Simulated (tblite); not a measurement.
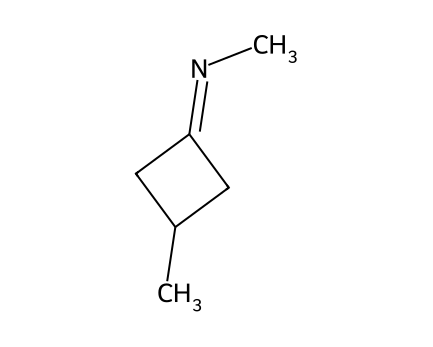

Figure made from data computed with tblite.

A structural formula.

Question: Give its SMILES.

Answer: CN=C1CC(C)C1

Question: What is the molecular formula?

Answer: C6H11N.

Question: An optimisation with GFN2-xTB gave a structure of which point group?

Answer: C1.

Cost: the GFN2-xTB harmonic vibrations run behind this (18 atoms in its input) needed 0.78 s (wall time) on one thread of Arm Neoverse N1, with a peak memory of 0.18 GiB. The host was shared with other jobs, which can slow a run.
